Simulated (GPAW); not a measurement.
Two runs on NiS2 (1T monolayer).

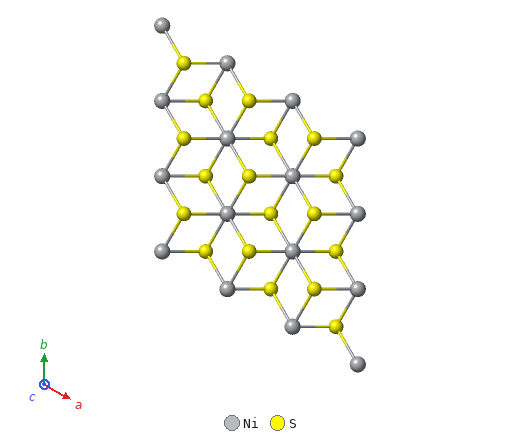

The structure (nickel light grey, sulfur yellow). 3×3×1 cells are drawn. Some periodic images of atoms are drawn too.

The cell holds 3 atoms: 1 Ni and 2 S. Its edges and angles: a = 3.354 Å, b = 3.354 Å, c = 13.800 Å, α = 90.0°, β = 90.0°, γ = 120.0°. Vacuum lies along c.

```xyz
3
Lattice="3.3545 0.0000 0.0000 -1.6772 2.9051 0.0000 0.0000 0.0000 13.8000" Properties=species:S:1:pos:R:3
Ni    0.0000    0.0000    6.9000
S     0.0000    1.9367    8.0749
S     1.6772    0.9684    5.7251
```

The structure was relaxed with PBE. The runs that relaxed it are not among those shown.

The first (GPAW, one-shot HSE06 on PBE, PAW, 9×9×1 mesh, static) moved the gap on the mesh from 0.62 eV to 1.05 eV.

Q: What gap does the second give (GPAW, one-shot Hartree-Fock on PBE, PAW, 9×9×1 mesh, static)?

4.77 eV, that is +3.73 eV from the first. Without screening, exchange opens the gap far too much.

Measured cost of this study's runs, whether or not they are used above (GPAW, NiS2, 3 atoms, cutoff 600 eV), all on 4 MPI ranks of Arm Neoverse V1, shared host:

| run | level | k-mesh | wall time |
| --- | --- | --- | --- |
| SCF | PBE | 12×12×1 | 12 s |
| hybrid levels | HSE06 on PBE | 9×9×1 | 5 s |
| hybrid levels | Hartree-Fock on PBE | 9×9×1 | 6 s |

Each time is that of one step. Some steps read the files of earlier runs, which need not all be listed here.

[Paths, hosts, dates, memory and timing lines, banners, echoed tables and standing remarks are left out of the program output.]

[Logs are printed without paths, hosts, clocks, repeated set-up lines and the standing remarks that a program may print on its own settings, such as how far it seeks lower states.]

[Runs of the session that timed out or met a known fault of the program may be left out.]

[Hosts, paths, dates, database ids (printed as entryN), source tags and the programs' standing remarks are cut or masked in the printed files.]
